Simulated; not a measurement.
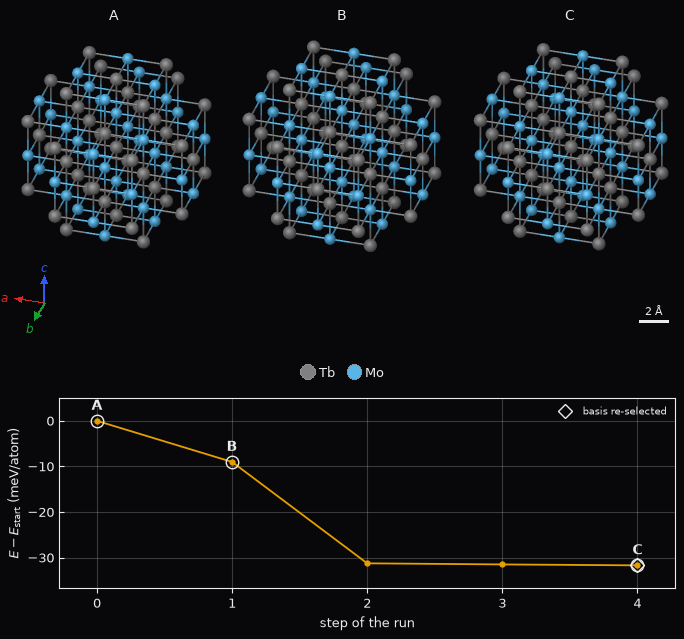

Frames of a relaxation of a crystal of TbMo (a generated structure, set up in Fm-3m) (coarse preliminary run), marked on the history of the run. The picture is a ball-and-stick view of the conventional cell (4 times the calculation's cell), seen from a free direction. Lengths and directions refer to the drawn axes.

Method: DFT PBE, scalar-relativistic, plane waves, PAW; 4f electrons in the core of a trivalent norm-conserving potential.

Input file:
```yaml
crystal:
  lattice:
    - [0.0, 2.80560317, 2.80560317]
    - [2.80560317, 0.0, 2.80560317]
    - [2.80560317, 2.80560317, 0.0]
  atoms:
    - { symbol: Tb, position: [0.5, 0.5, 0.5] }
    - { symbol: Mo, position: [0.0, 0.0, 0.0] }
basis:
  ecutwfc: 690
kpoints:
  mp_grid: { grid: [6, 6, 6] }
hamiltonian:
  xc: pbe
  pseudopotentials:
    kind: paw
    paw: { Tb: "pseudopotentials/pbe/nc/lanthanide_3plus/Tb.nc.paw" }
scf:
  occupations: { method: gaussian, width: 0.1 }
  lower_state_search: "off"
output:
  forces: true
  stress: true
  eigenvalues: true
relax:
  adjacent_minimum: "off"
  f_tol: 0.04
  max_steps: 70
  cell: { stress_tol: 0.4 }
```

Command:
```bash
dft run input.yaml --threads 1 --pin off --max-ram 2560MiB --backend cpu --events-out ev --progress --plain --runs-dir out
```

### What happens along the run?

The energy falls by 31.7 meV per atom in 3 accepted moves (4 points after the start). All forces vanish by symmetry, so only the cell relaxes. The pressure goes from 6.14 to 0.07 GPa. At 1 point the geometry stayed and the basis and grid were re-selected for the new cell (energy shift of 0.2 meV per atom at most each time). The atoms keep their places relative to the cell (all moves are under 0.005 Å). Cell: a = b = c 5.611 → 5.754 Å (+2.5 %). Volume +7.8 %. Some distances before and after: Tb1–Mo2 2.806 → 2.877 Å. The space group stays Fm-3m (No. 225). Energy changes below include the shifts from bases selected anew. From step 0 to 1: volume +15.3 %, energy −9.0 meV per atom. From step 1 to 4: volume −6.5 %, energy −22.7 meV per atom.

```tsv
step	E − E(0), meV/atom	pressure, GPa	volume, Å³/atom	note
0	0.00	6.14	22.084	
1	-9.01	-4.14	25.474	
2	-31.24	-0.47	23.991	
3	-31.48	0.05	23.814	
4	-31.68	0.07	23.814	same geometry, new basis
```

The PBE cell relaxation behind this (2 atoms in its input) took 17 s of wall time on one thread of Intel Xeon at 2.5 GHz (Skylake/Cascade Lake), with a peak memory of 0.35 GiB. The host was shared with other jobs. The program was a development build.
